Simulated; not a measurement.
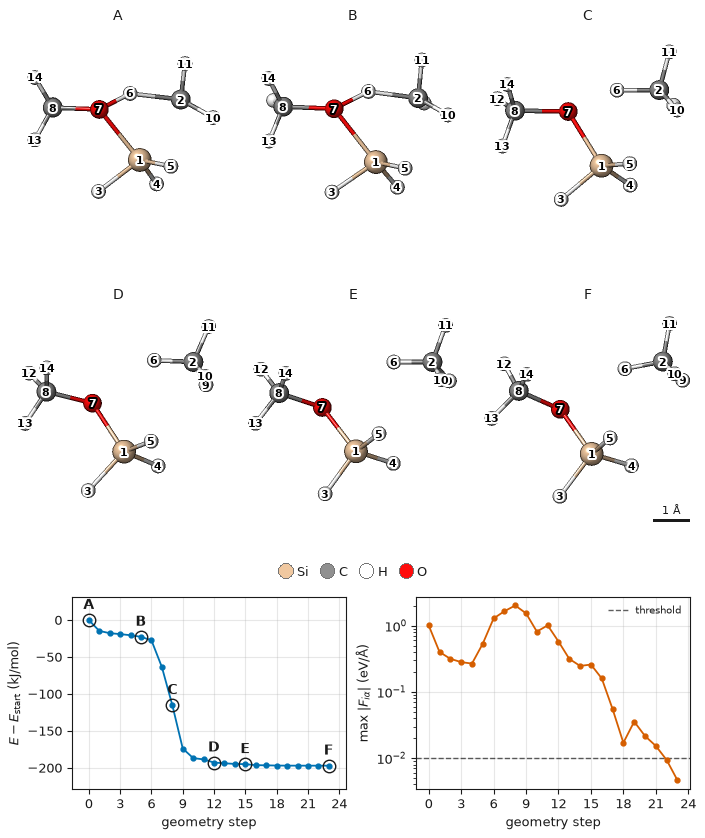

Frames of a relaxation of C₂H₁₀OSi, marked on the history of the run. Style: ball-and-stick. Shown at a tilt.

Level of theory: RKS SPW92 (LDA)/6-31G.

Input
```yaml
crystal:
  periodic: [false, false, false]
  atoms:
    - {symbol: Si, position_ang: [-0.895341, 0.549323, 0.624832]}
    - {symbol: C, position_ang: [-0.247870, -1.553888, 0.875060]}
    - {symbol: H, position_ang: [-1.049352, 1.938505, 0.041993]}
    - {symbol: H, position_ang: [-2.169652, -0.057274, 0.136392]}
    - {symbol: H, position_ang: [-0.863676, 0.812536, 2.084411]}
    - {symbol: H, position_ang: [0.623051, -0.552106, 0.134067]}
    - {symbol: O, position_ang: [0.788870, 0.502083, -0.139967]}
    - {symbol: C, position_ang: [1.104892, 0.952432, -1.452403]}
    - {symbol: H, position_ang: [-0.673023, -2.193923, 0.096607]}
    - {symbol: H, position_ang: [-0.888820, -1.635354, 1.755411]}
    - {symbol: H, position_ang: [0.715005, -1.985545, 1.185983]}
    - {symbol: H, position_ang: [0.701822, 0.268805, -2.204006]}
    - {symbol: H, position_ang: [0.665805, 1.940533, -1.588249]}
    - {symbol: H, position_ang: [2.188390, 1.013975, -1.550131]}
basis:
  gaussian: {orbitals: 6-31G}
hamiltonian: {xc: lda}
relax: {f_tol: 0.01, max_steps: 60, escape_saddle: false}
```

Run as
```bash
dft run in.yaml --threads 8 --pin off --events-out ev --progress --plain --max-ram 19148MiB
```

### Describe the path.

The largest move after the best rigid fit is that of O7, 1.14 Å. By element the largest moves are O 1.14 Å, H 1.09 Å, Si 0.67 Å, C 0.63 Å. Some distances before and after: Si1–C2 2.215 → 3.471 Å, H6–O7 1.102 → 2.200 Å, Si1–H6 1.939 → 2.840 Å, C2–H6 1.520 → 1.107 Å. Bonds break, among them: H6–O7 (1.10 → 2.20 Å). Bond angles that change, for instance: H4–Si1–O7 129.1° → 105.6°, H3–Si1–O7 87.5° → 109.6°, H3–Si1–H4 99.2° → 111.0°. Among other motions, groups turn about O7–C8 by about 105°. After 23 geometry steps the energy has fallen by 197.0 kJ/mol. The largest force component goes from 1 to 0.0046 eV/Å. Cost: 12 s on 8 threads of Arm Neoverse V2, on a shared host. From step 0 to 5: H12 moves most (0.43 Å), energy −22.7 kJ/mol. From step 5 to 8: H11 moves most (0.49 Å), energy −92.4 kJ/mol. From step 8 to 12: O7 moves most (0.43 Å), energy −77.7 kJ/mol. From step 12 to 15: H5 moves most (0.30 Å), energy −2.21 kJ/mol. From step 15 to 23: H11 moves most (0.32 Å), energy −2.03 kJ/mol.

```
step  E − E(0), kJ/mol  largest force component, eV/Å
   0              0.00                         1.0133
   1            -14.69                         0.4022
   2            -17.77                         0.3172
   3            -19.01                         0.2826
   4            -20.57                         0.2686
   5            -22.71                         0.5370
   6            -27.40                         1.2915
   7            -63.57                         1.6616
   8           -115.07                         2.0274
   9           -173.85                         1.5452
  10           -186.79                         0.8173
  11           -188.58                         1.0157
  12           -192.81                         0.5790
  13           -193.83                         0.3163
  14           -194.67                         0.2474
  15           -195.02                         0.2597
  16           -196.32                         0.1605
  17           -196.59                         0.0554
  18           -196.88                         0.0171
  19           -197.00                         0.0356
  20           -197.03                         0.0216
  21           -197.04                         0.0153
  22           -197.04                         0.0094
  23           -197.05                         0.0046
```

Limits of the set-up: the basis has no polarisation functions, which atoms past neon need.
